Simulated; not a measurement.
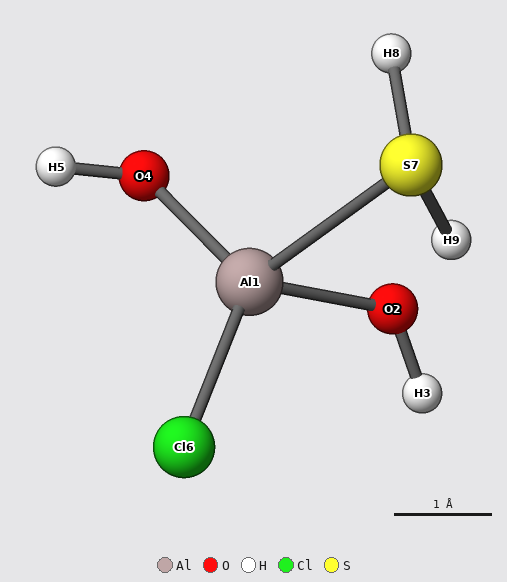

**Figure 1.** The structure as given in the input (ball-and-stick view, seen at a tilt; atoms are numbered from 1 in the order of the input). Sticks mark near contacts.

# AlH4SClO2: molecular dynamics (part 1 of 3)

- system: AlH4SClO2
- method: RKS PBE/def2-SVP

It belongs to a series of runs on one base structure; here: dynamics from the highest image of the converged band. Figures and captions count atoms from 1; the log counts them from 0 in places.

**Input**
```yaml
crystal:
  periodic: [false, false, false]
  atoms:
    - { symbol: Al, position_ang: [0.00174, 0.195442, 0.207963] }
    - { symbol: O, position_ang: [-0.327218, -0.114729, 1.96339] }
    - { symbol: H, position_ang: [-1.064719, -0.654407, 2.299837] }
    - { symbol: O, position_ang: [1.590729, -0.281229, -0.244546] }
    - { symbol: H, position_ang: [1.845723, -0.365874, -1.175976] }
    - { symbol: Cl, position_ang: [-1.673342, -0.098397, -1.073412] }
    - { symbol: S, position_ang: [-0.001558, 2.490656, 1.068956] }
    - { symbol: H, position_ang: [1.331419, 2.44142, 1.355207] }
    - { symbol: H, position_ang: [-0.318974, 1.307319, 1.999582] }
basis:
  gaussian: { orbitals: def2-SVP }
hamiltonian:
  xc: pbe
md:
  timestep: 0.5
  n_steps: 200
  ensemble: nve
  temperature: 300.0
  initial_velocities: maxwell_boltzmann
  seed: 10207
```

Machine: 2 threads of Arm Neoverse V1, 24 GiB of memory available, shared host.

Launch command:
```bash
dft run input.yaml --threads 2 --pin off --max-ram 3072MiB --backend cpu --events-out ev --progress --plain --runs-dir out
```

**What the program printed**
```
Engine: dft, aarch64-unknown-linux-gnu
Functional definition: PBE
  parameter kappa = 0.804
  parameter beta = 0.06672455060314922
  exchange = pbe_x(kappa = kappa, mu = beta*pi^2/3)
  correlation = pbe_c(beta = beta)
1111 factors; their error is unknown
mean field evaluation 1: about -34077.5314 eV, gradient 8.0e1 eV
mean field evaluation 2: about -33979.1005 eV, gradient 2.2e2 eV
mean field evaluation 4: about -34088.1018 eV, gradient 1.8e1 eV
mean field evaluation 8: about -34088.8314 eV, gradient 9.8e-2 eV
mean field evaluation 16: about -34088.7735 eV, gradient 3.6e-5 eV
mean field -34088.77346055 eV, -1252.7393184747 hartree, gradient 3.6e-5 eV, S^2 0.000000; 0 other end points of the search recorded, 0 dependent functions left out
the calculation of the forces begins
reference -34088.77349757 eV, -1252.7393198350 hartree; 33, 33 occupied and 69, 69 virtual orbitals, 1111 factors
md step     0: t =     0.00 fs  T =   300.0 K  F+E_penalty+E_count = -34088.77346055 eV  E_kin = 0.271446 eV  conserved = -34088.50201455 eV  (27 SCF iters)
these checks for a lower state are left out or cut short: starts, cluster_reference, orbital_swaps, neighbouring_geometries, increment
1111 factors; their error is unknown
mean field -34088.77004906 eV, -1252.7391931046 hartree, gradient 1.2e-5 eV, S^2 0.000000; 0 other end points of the search recorded, 0 dependent functions left out
the calculation of the forces begins
reference -34088.77008604 eV, -1252.7391944637 hartree; 33, 33 occupied and 69, 69 virtual orbitals, 1111 factors
md step     1: t =     0.50 fs  T =   296.3 K  F+E_penalty+E_count = -34088.77004906 eV  E_kin = 0.268096 eV  conserved = -34088.50195263 eV  (29 SCF iters)
[... from here on the SCF iterations and repeated set-up lines of each step are left out, up to the last step ...]
md step     2: t =     1.00 fs  T =   286.4 K  F+E_penalty+E_count = -34088.76089798 eV  E_kin = 0.259123 eV  conserved = -34088.50177495 eV  (29 SCF iters)
md step     3: t =     1.50 fs  T =   273.2 K  F+E_penalty+E_count = -34088.74878476 eV  E_kin = 0.247226 eV  conserved = -34088.50155851 eV  (29 SCF iters)
md step     4: t =     2.00 fs  T =   260.5 K  F+E_penalty+E_count = -34088.73707312 eV  E_kin = 0.235669 eV  conserved = -34088.50140380 eV  (28 SCF iters)
md step     5: t =     2.50 fs  T =   250.7 K  F+E_penalty+E_count = -34088.72817426 eV  E_kin = 0.226798 eV  conserved = -34088.50137595 eV  (29 SCF iters)
md step     6: t =     3.00 fs  T =   244.4 K  F+E_penalty+E_count = -34088.72256529 eV  E_kin = 0.221104 eV  conserved = -34088.50146177 eV  (29 SCF iters)
md step     7: t =     3.50 fs  T =   240.3 K  F+E_penalty+E_count = -34088.71897056 eV  E_kin = 0.217383 eV  conserved = -34088.50158725 eV  (29 SCF iters)
md step     8: t =     4.00 fs  T =   236.3 K  F+E_penalty+E_count = -34088.71546297 eV  E_kin = 0.213789 eV  conserved = -34088.50167441 eV  (29 SCF iters)
md step     9: t =     4.50 fs  T =   231.0 K  F+E_penalty+E_count = -34088.71065544 eV  E_kin = 0.208968 eV  conserved = -34088.50168726 eV  (29 SCF iters)
md step    10: t =     5.00 fs  T =   224.0 K  F+E_penalty+E_count = -34088.70428485 eV  E_kin = 0.202646 eV  conserved = -34088.50163867 eV  (29 SCF iters)
md step    11: t =     5.50 fs  T =   216.0 K  F+E_penalty+E_count = -34088.69705327 eV  E_kin = 0.195485 eV  conserved = -34088.50156832 eV  (29 SCF iters)
md step    12: t =     6.00 fs  T =   208.3 K  F+E_penalty+E_count = -34088.69003181 eV  E_kin = 0.188515 eV  conserved = -34088.50151687 eV  (29 SCF iters)
md step    13: t =     6.50 fs  T =   201.7 K  F+E_penalty+E_count = -34088.68402273 eV  E_kin = 0.182513 eV  conserved = -34088.50151009 eV  (29 SCF iters)
md step    14: t =     7.00 fs  T =   196.3 K  F+E_penalty+E_count = -34088.67914687 eV  E_kin = 0.177595 eV  conserved = -34088.50155197 eV  (29 SCF iters)
md step    15: t =     7.50 fs  T =   191.4 K  F+E_penalty+E_count = -34088.67477070 eV  E_kin = 0.173145 eV  conserved = -34088.50162555 eV  (29 SCF iters)
md step    16: t =     8.00 fs  T =   185.8 K  F+E_penalty+E_count = -34088.66977589 eV  E_kin = 0.168079 eV  conserved = -34088.50169661 eV  (29 SCF iters)
md step    17: t =     8.50 fs  T =   178.4 K  F+E_penalty+E_count = -34088.66310414 eV  E_kin = 0.161381 eV  conserved = -34088.50172326 eV  (29 SCF iters)
md step    18: t =     9.00 fs  T =   168.8 K  F+E_penalty+E_count = -34088.65441548 eV  E_kin = 0.152743 eV  conserved = -34088.50167264 eV  (28 SCF iters)
md step    19: t =     9.50 fs  T =   158.1 K  F+E_penalty+E_count = -34088.64457718 eV  E_kin = 0.143031 eV  conserved = -34088.50154568 eV  (30 SCF iters)
md step    20: t =    10.00 fs  T =   148.3 K  F+E_penalty+E_count = -34088.63561508 eV  E_kin = 0.134222 eV  conserved = -34088.50139304 eV  (29 SCF iters)
md step    21: t =    10.50 fs  T =   142.1 K  F+E_penalty+E_count = -34088.62990568 eV  E_kin = 0.128605 eV  conserved = -34088.50130100 eV  (30 SCF iters)
md step    22: t =    11.00 fs  T =   140.9 K  F+E_penalty+E_count = -34088.62885595 eV  E_kin = 0.127516 eV  conserved = -34088.50133965 eV  (28 SCF iters)
md step    23: t =    11.50 fs  T =   144.1 K  F+E_penalty+E_count = -34088.63185588 eV  E_kin = 0.130349 eV  conserved = -34088.50150645 eV  (29 SCF iters)
md step    24: t =    12.00 fs  T =   148.8 K  F+E_penalty+E_count = -34088.63632065 eV  E_kin = 0.134600 eV  conserved = -34088.50172023 eV  (29 SCF iters)
md step    25: t =    12.50 fs  T =   151.5 K  F+E_penalty+E_count = -34088.63891533 eV  E_kin = 0.137041 eV  conserved = -34088.50187394 eV  (30 SCF iters)
md step    26: t =    13.00 fs  T =   149.5 K  F+E_penalty+E_count = -34088.63719136 eV  E_kin = 0.135292 eV  conserved = -34088.50189931 eV  (30 SCF iters)
md step    27: t =    13.50 fs  T =   142.4 K  F+E_penalty+E_count = -34088.63065946 eV  E_kin = 0.128864 eV  conserved = -34088.50179583 eV  (30 SCF iters)
md step    28: t =    14.00 fs  T =   131.8 K  F+E_penalty+E_count = -34088.62084316 eV  E_kin = 0.119228 eV  conserved = -34088.50161515 eV  (30 SCF iters)
md step    29: t =    14.50 fs  T =   120.6 K  F+E_penalty+E_count = -34088.61051159 eV  E_kin = 0.109085 eV  conserved = -34088.50142702 eV  (30 SCF iters)
md step    30: t =    15.00 fs  T =   112.0 K  F+E_penalty+E_count = -34088.60259005 eV  E_kin = 0.101297 eV  conserved = -34088.50129257 eV  (30 SCF iters)
md step    31: t =    15.50 fs  T =   108.2 K  F+E_penalty+E_count = -34088.59918445 eV  E_kin = 0.097935 eV  conserved = -34088.50124912 eV  (30 SCF iters)
md step    32: t =    16.00 fs  T =   110.2 K  F+E_penalty+E_count = -34088.60097786 eV  E_kin = 0.099674 eV  conserved = -34088.50130409 eV  (30 SCF iters)
md step    33: t =    16.50 fs  T =   116.8 K  F+E_penalty+E_count = -34088.60711066 eV  E_kin = 0.105677 eV  conserved = -34088.50143385 eV  (30 SCF iters)
md step    34: t =    17.00 fs  T =   126.0 K  F+E_penalty+E_count = -34088.61556405 eV  E_kin = 0.113976 eV  conserved = -34088.50158791 eV  (29 SCF iters)
md step    35: t =    17.50 fs  T =   135.1 K  F+E_penalty+E_count = -34088.62396488 eV  E_kin = 0.122261 eV  conserved = -34088.50170356 eV  (30 SCF iters)
md step    36: t =    18.00 fs  T =   142.4 K  F+E_penalty+E_count = -34088.63056348 eV  E_kin = 0.128831 eV  conserved = -34088.50173258 eV  (30 SCF iters)
md step    37: t =    18.50 fs  T =   147.3 K  F+E_penalty+E_count = -34088.63495361 eV  E_kin = 0.133280 eV  conserved = -34088.50167366 eV  (29 SCF iters)
md step    38: t =    19.00 fs  T =   150.8 K  F+E_penalty+E_count = -34088.63806825 eV  E_kin = 0.136487 eV  conserved = -34088.50158169 eV  (30 SCF iters)
md step    39: t =    19.50 fs  T =   154.5 K  F+E_penalty+E_count = -34088.64132951 eV  E_kin = 0.139793 eV  conserved = -34088.50153611 eV  (30 SCF iters)
md step    40: t =    20.00 fs  T =   159.0 K  F+E_penalty+E_count = -34088.64545285 eV  E_kin = 0.143872 eV  conserved = -34088.50158078 eV  (30 SCF iters)
md step    41: t =    20.50 fs  T =   163.7 K  F+E_penalty+E_count = -34088.64979781 eV  E_kin = 0.148112 eV  conserved = -34088.50168575 eV  (29 SCF iters)
md step    42: t =    21.00 fs  T =   166.9 K  F+E_penalty+E_count = -34088.65280150 eV  E_kin = 0.151028 eV  conserved = -34088.50177311 eV  (29 SCF iters)
md step    43: t =    21.50 fs  T =   167.3 K  F+E_penalty+E_count = -34088.65313458 eV  E_kin = 0.151356 eV  conserved = -34088.50177818 eV  (29 SCF iters)
md step    44: t =    22.00 fs  T =   164.7 K  F+E_penalty+E_count = -34088.65068082 eV  E_kin = 0.148988 eV  conserved = -34088.50169310 eV  (29 SCF iters)
md step    45: t =    22.50 fs  T =   160.4 K  F+E_penalty+E_count = -34088.64669259 eV  E_kin = 0.145131 eV  conserved = -34088.50156143 eV  (29 SCF iters)
md step    46: t =    23.00 fs  T =   156.6 K  F+E_penalty+E_count = -34088.64315549 eV  E_kin = 0.141710 eV  conserved = -34088.50144536 eV  (29 SCF iters)
md step    47: t =    23.50 fs  T =   155.2 K  F+E_penalty+E_count = -34088.64184000 eV  E_kin = 0.140447 eV  conserved = -34088.50139317 eV  (29 SCF iters)
md step    48: t =    24.00 fs  T =   157.1 K  F+E_penalty+E_count = -34088.64353668 eV  E_kin = 0.142112 eV  conserved = -34088.50142462 eV  (29 SCF iters)
md step    49: t =    24.50 fs  T =   161.6 K  F+E_penalty+E_count = -34088.64772985 eV  E_kin = 0.146200 eV  conserved = -34088.50152952 eV  (29 SCF iters)
md step    50: t =    25.00 fs  T =   167.0 K  F+E_penalty+E_count = -34088.65274133 eV  E_kin = 0.151066 eV  conserved = -34088.50167574 eV  (29 SCF iters)
md step    51: t =    25.50 fs  T =   170.7 K  F+E_penalty+E_count = -34088.65624975 eV  E_kin = 0.154435 eV  conserved = -34088.50181471 eV  (29 SCF iters)
md step    52: t =    26.00 fs  T =   170.4 K  F+E_penalty+E_count = -34088.65607153 eV  E_kin = 0.154180 eV  conserved = -34088.50189158 eV  (29 SCF iters)
md step    53: t =    26.50 fs  T =   164.9 K  F+E_penalty+E_count = -34088.65103239 eV  E_kin = 0.149170 eV  conserved = -34088.50186203 eV  (29 SCF iters)
md step    54: t =    27.00 fs  T =   154.6 K  F+E_penalty+E_count = -34088.64164669 eV  E_kin = 0.139929 eV  conserved = -34088.50171729 eV  (29 SCF iters)
md step    55: t =    27.50 fs  T =   142.3 K  F+E_penalty+E_count = -34088.63021678 eV  E_kin = 0.128712 eV  conserved = -34088.50150440 eV  (29 SCF iters)
md step    56: t =    28.00 fs  T =   131.3 K  F+E_penalty+E_count = -34088.62007506 eV  E_kin = 0.118759 eV  conserved = -34088.50131593 eV  (29 SCF iters)
md step    57: t =    28.50 fs  T =   124.8 K  F+E_penalty+E_count = -34088.61415463 eV  E_kin = 0.112914 eV  conserved = -34088.50124088 eV  (29 SCF iters)
md step    58: t =    29.00 fs  T =   124.1 K  F+E_penalty+E_count = -34088.61363753 eV  E_kin = 0.112331 eV  conserved = -34088.50130678 eV  (29 SCF iters)
md step    59: t =    29.50 fs  T =   128.3 K  F+E_penalty+E_count = -34088.61753187 eV  E_kin = 0.116068 eV  conserved = -34088.50146352 eV  (29 SCF iters)
md step    60: t =    30.00 fs  T =   134.6 K  F+E_penalty+E_count = -34088.62341310 eV  E_kin = 0.121789 eV  conserved = -34088.50162438 eV  (29 SCF iters)
md step    61: t =    30.50 fs  T =   140.4 K  F+E_penalty+E_count = -34088.62874233 eV  E_kin = 0.127020 eV  conserved = -34088.50172237 eV  (29 SCF iters)
md step    62: t =    31.00 fs  T =   143.9 K  F+E_penalty+E_count = -34088.63191466 eV  E_kin = 0.130175 eV  conserved = -34088.50173984 eV  (30 SCF iters)
md step    63: t =    31.50 fs  T =   144.6 K  F+E_penalty+E_count = -34088.63257965 eV  E_kin = 0.130881 eV  conserved = -34088.50169910 eV  (29 SCF iters)
md step    64: t =    32.00 fs  T =   143.3 K  F+E_penalty+E_count = -34088.63133257 eV  E_kin = 0.129695 eV  conserved = -34088.50163782 eV  (30 SCF iters)
md step    65: t =    32.50 fs  T =   141.0 K  F+E_penalty+E_count = -34088.62913673 eV  E_kin = 0.127547 eV  conserved = -34088.50158928 eV  (30 SCF iters)
md step    66: t =    33.00 fs  T =   138.4 K  F+E_penalty+E_count = -34088.62679210 eV  E_kin = 0.125220 eV  conserved = -34088.50157225 eV  (29 SCF iters)
md step    67: t =    33.50 fs  T =   136.0 K  F+E_penalty+E_count = -34088.62461581 eV  E_kin = 0.123025 eV  conserved = -34088.50159041 eV  (29 SCF iters)
md step    68: t =    34.00 fs  T =   133.4 K  F+E_penalty+E_count = -34088.62237763 eV  E_kin = 0.120745 eV  conserved = -34088.50163262 eV  (30 SCF iters)
md step    69: t =    34.50 fs  T =   130.2 K  F+E_penalty+E_count = -34088.61948828 eV  E_kin = 0.117815 eV  conserved = -34088.50167294 eV  (30 SCF iters)
md step    70: t =    35.00 fs  T =   125.7 K  F+E_penalty+E_count = -34088.61541174 eV  E_kin = 0.113733 eV  conserved = -34088.50167832 eV  (29 SCF iters)
md step    71: t =    35.50 fs  T =   120.0 K  F+E_penalty+E_count = -34088.61018122 eV  E_kin = 0.108558 eV  conserved = -34088.50162336 eV  (29 SCF iters)
md step    72: t =    36.00 fs  T =   114.1 K  F+E_penalty+E_count = -34088.60476844 eV  E_kin = 0.103255 eV  conserved = -34088.50151301 eV  (29 SCF iters)
md step    73: t =    36.50 fs  T =   110.0 K  F+E_penalty+E_count = -34088.60096659 eV  E_kin = 0.099571 eV  conserved = -34088.50139563 eV  (29 SCF iters)
md step    74: t =    37.00 fs  T =   109.7 K  F+E_penalty+E_count = -34088.60061964 eV  E_kin = 0.099276 eV  conserved = -34088.50134410 eV  (29 SCF iters)
md step    75: t =    37.50 fs  T =   114.0 K  F+E_penalty+E_count = -34088.60451343 eV  E_kin = 0.103108 eV  conserved = -34088.50140510 eV  (29 SCF iters)
md step    76: t =    38.00 fs  T =   121.7 K  F+E_penalty+E_count = -34088.61168339 eV  E_kin = 0.110125 eV  conserved = -34088.50155791 eV  (27 SCF iters)
md step    77: t =    38.50 fs  T =   130.4 K  F+E_penalty+E_count = -34088.61974078 eV  E_kin = 0.118018 eV  conserved = -34088.50172290 eV  (29 SCF iters)
md step    78: t =    39.00 fs  T =   137.3 K  F+E_penalty+E_count = -34088.62607718 eV  E_kin = 0.124260 eV  conserved = -34088.50181701 eV  (27 SCF iters)
md step    79: t =    39.50 fs  T =   140.7 K  F+E_penalty+E_count = -34088.62914720 eV  E_kin = 0.127345 eV  conserved = -34088.50180230 eV  (27 SCF iters)
md step    80: t =    40.00 fs  T =   140.8 K  F+E_penalty+E_count = -34088.62908360 eV  E_kin = 0.127386 eV  conserved = -34088.50169747 eV  (27 SCF iters)
md step    81: t =    40.50 fs  T =   139.1 K  F+E_penalty+E_count = -34088.62744752 eV  E_kin = 0.125892 eV  conserved = -34088.50155576 eV  (27 SCF iters)
md step    82: t =    41.00 fs  T =   138.1 K  F+E_penalty+E_count = -34088.62641720 eV  E_kin = 0.124981 eV  conserved = -34088.50143617 eV  (27 SCF iters)
md step    83: t =    41.50 fs  T =   139.8 K  F+E_penalty+E_count = -34088.62785570 eV  E_kin = 0.126472 eV  conserved = -34088.50138332 eV  (27 SCF iters)
md step    84: t =    42.00 fs  T =   145.0 K  F+E_penalty+E_count = -34088.63258996 eV  E_kin = 0.131172 eV  conserved = -34088.50141759 eV  (27 SCF iters)
md step    85: t =    42.50 fs  T =   153.1 K  F+E_penalty+E_count = -34088.64007882 eV  E_kin = 0.138548 eV  conserved = -34088.50153108 eV  (27 SCF iters)
md step    86: t =    43.00 fs  T =   162.3 K  F+E_penalty+E_count = -34088.64854182 eV  E_kin = 0.146854 eV  conserved = -34088.50168810 eV  (27 SCF iters)
md step    87: t =    43.50 fs  T =   169.9 K  F+E_penalty+E_count = -34088.65553939 eV  E_kin = 0.153708 eV  conserved = -34088.50183109 eV  (27 SCF iters)
md step    88: t =    44.00 fs  T =   173.5 K  F+E_penalty+E_count = -34088.65888755 eV  E_kin = 0.156989 eV  conserved = -34088.50189807 eV  (27 SCF iters)
md step    89: t =    44.50 fs  T =   172.2 K  F+E_penalty+E_count = -34088.65761943 eV  E_kin = 0.155769 eV  conserved = -34088.50185078 eV  (27 SCF iters)
md step    90: t =    45.00 fs  T =   166.7 K  F+E_penalty+E_count = -34088.65255103 eV  E_kin = 0.150848 eV  conserved = -34088.50170266 eV  (26 SCF iters)
md step    91: t =    45.50 fs  T =   159.7 K  F+E_penalty+E_count = -34088.64604036 eV  E_kin = 0.144517 eV  conserved = -34088.50152292 eV  (26 SCF iters)
md step    92: t =    46.00 fs  T =   154.2 K  F+E_penalty+E_count = -34088.64091350 eV  E_kin = 0.139514 eV  conserved = -34088.50139921 eV  (26 SCF iters)
md step    93: t =    46.50 fs  T =   152.2 K  F+E_penalty+E_count = -34088.63913254 eV  E_kin = 0.137753 eV  conserved = -34088.50137955 eV  (26 SCF iters)
md step    94: t =    47.00 fs  T =   154.3 K  F+E_penalty+E_count = -34088.64106398 eV  E_kin = 0.139622 eV  conserved = -34088.50144241 eV  (26 SCF iters)
md step    95: t =    47.50 fs  T =   159.4 K  F+E_penalty+E_count = -34088.64577808 eV  E_kin = 0.144253 eV  conserved = -34088.50152477 eV  (26 SCF iters)
md step    96: t =    48.00 fs  T =   166.2 K  F+E_penalty+E_count = -34088.65199246 eV  E_kin = 0.150418 eV  conserved = -34088.50157438 eV  (27 SCF iters)
md step    97: t =    48.50 fs  T =   173.8 K  F+E_penalty+E_count = -34088.65888235 eV  E_kin = 0.157301 eV  conserved = -34088.50158165 eV  (27 SCF iters)
md step    98: t =    49.00 fs  T =   182.0 K  F+E_penalty+E_count = -34088.66627387 eV  E_kin = 0.164703 eV  conserved = -34088.50157093 eV  (26 SCF iters)
md step    99: t =    49.50 fs  T =   190.9 K  F+E_penalty+E_count = -34088.67430088 eV  E_kin = 0.172725 eV  conserved = -34088.50157577 eV  (28 SCF iters)
md step   100: t =    50.00 fs  T =   200.3 K  F+E_penalty+E_count = -34088.68289433 eV  E_kin = 0.181276 eV  conserved = -34088.50161805 eV  (27 SCF iters)
md step   101: t =    50.50 fs  T =   209.7 K  F+E_penalty+E_count = -34088.69142984 eV  E_kin = 0.189730 eV  conserved = -34088.50169959 eV  (26 SCF iters)
md step   102: t =    51.00 fs  T =   217.6 K  F+E_penalty+E_count = -34088.69868103 eV  E_kin = 0.196878 eV  conserved = -34088.50180344 eV  (26 SCF iters)
md step   103: t =    51.50 fs  T =   222.4 K  F+E_penalty+E_count = -34088.70308703 eV  E_kin = 0.201191 eV  conserved = -34088.50189609 eV  (26 SCF iters)
md step   104: t =    52.00 fs  T =   222.5 K  F+E_penalty+E_count = -34088.70328638 eV  E_kin = 0.201352 eV  conserved = -34088.50193404 eV  (26 SCF iters)
md step   105: t =    52.50 fs  T =   217.6 K  F+E_penalty+E_count = -34088.69880502 eV  E_kin = 0.196929 eV  conserved = -34088.50187648 eV  (25 SCF iters)
md step   106: t =    53.00 fs  T =   208.9 K  F+E_penalty+E_count = -34088.69068301 eV  E_kin = 0.188976 eV  conserved = -34088.50170738 eV  (25 SCF iters)
```

Timing: the PBE/def2-SVP dynamics run behind this (9 atoms in its input) took 6.2 min on 2 threads of Arm Neoverse V1. The machine was shared with other jobs. The program was a development build.
